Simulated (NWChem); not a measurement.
## GeH2O2: energy and gradient calculation

GeH2O2, computed with PBE0/def2-SVPD, RKS (NWChem 7.3.0).

The geometry comes from this level: PBE0-D4/def2-TZVP.

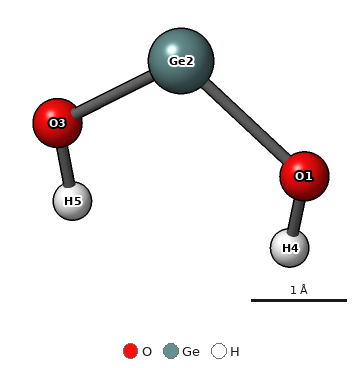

*The structure (ball-and-stick view, seen at a tilt; atoms are numbered from 1 in the order of the input). Sticks mark near contacts.*

Bond lengths as drawn: Ge–O 1.79 Å and H–O 0.96 Å.

### The input
```python
from ase.io import read
from ase.calculators.nwchem import NWChem

molecule = read('calc.xyz')

calc = NWChem(
    label='calc',
    theory='dft',
    memory='2200 mb',
    basis='def2-SVPD',
    basispar='spherical bse',
    dft={'xc': 'pbe0', 'mult': '1', 'grid': 'fine', 'convergence': 'energy 1e-08', 'iterations': '100', 'mulliken': None},
)
molecule.calc = calc

forces = molecule.get_forces()
e = molecule.get_potential_energy()
print(f"E = {e:.6f} eV")
print("forces (eV/A):")
for s, f in zip(molecule.symbols, forces):
    print(f"{s:2s} {f[0]:10.5f} {f[1]:10.5f} {f[2]:10.5f}")
print("dipole (e A):", molecule.get_dipole_moment().round(4))
```

### File calc.xyz
```
5
GeH2O2 gradient
O     -1.341000    -0.099500    -0.377400
Ge    -0.316400    -0.895800     0.855300
O      1.281900    -0.142300     0.570200
H     -0.940900     0.550800    -0.961500
H      1.366400     0.513200    -0.127900
```

### File calc.nwi
```
title "calc"

permanent_dir calc

scratch_dir calc

start calc

geometry units angstrom nocenter noautosym noautoz
  O  -1.3410000000000000e+00 -9.9500000000000005e-02 -3.7740000000000001e-01
  Ge -3.1640000000000001e-01 -8.9580000000000004e-01 8.5529999999999995e-01
  O  1.2819000000000000e+00 -1.4230000000000001e-01 5.7020000000000004e-01
  H  -9.4089999999999996e-01 5.5079999999999996e-01 -9.6150000000000002e-01
  H  1.3664000000000001e+00 5.1319999999999999e-01 -1.2790000000000001e-01
end

memory 2200 mb

basis spherical bse noprint
   * library def2-SVPD
end

dft
  xc pbe0
  mult 1
  grid fine
  convergence energy 1e-08
  iterations 100
  mulliken
end

task dft gradient
```

Hardware: 1 thread of AMD EPYC (Zen 5), 32 GiB of memory available, shared host.

Launch command:
```bash
export ASE_NWCHEM_COMMAND="nwchem PREFIX.nwi > PREFIX.nwo"
python run.py
```

### Log
```
E = -60624.791796 eV
forces (eV/A):
O    -0.10819    0.09657   -0.14594
Ge   -0.13596   -0.36746    0.36191
O     0.17849    0.09184   -0.04227
H    -0.01620    0.09050   -0.10475
H     0.08192    0.08855   -0.06896
dipole (e A): [ 0.0777  0.2089 -0.2058]
```

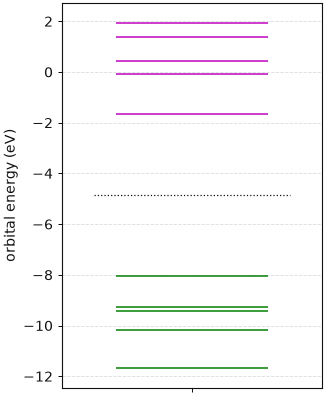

*Orbital energies near the frontier; the dotted line parts filled from empty levels, and levels within 0.02 eV of each other stand side by side.*

Highest filled −8.03 eV, lowest empty −1.65 eV, 6.38 eV apart.

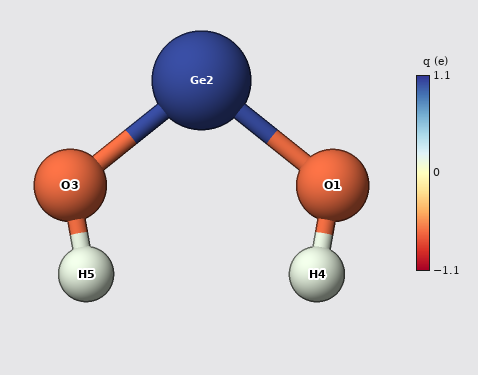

*Mulliken charges, as the colour of each atom (ball-and-stick view, seen on its broad side; atoms are numbered from 1 in the order of the input; Mulliken charges depend strongly on the basis).*

By element: O −0.65, Ge +1.02 and H +0.14 e.

### Summary

```tsv
quantity	value
outcome	converged
total energy	−2227.920024 hartree
basis functions	100
largest force	0.533 eV/Å
HOMO	−8.03 eV
LUMO	−1.65 eV
dipole moment	1.46 D
wall time	13 s
peak memory	0.12 GiB
```
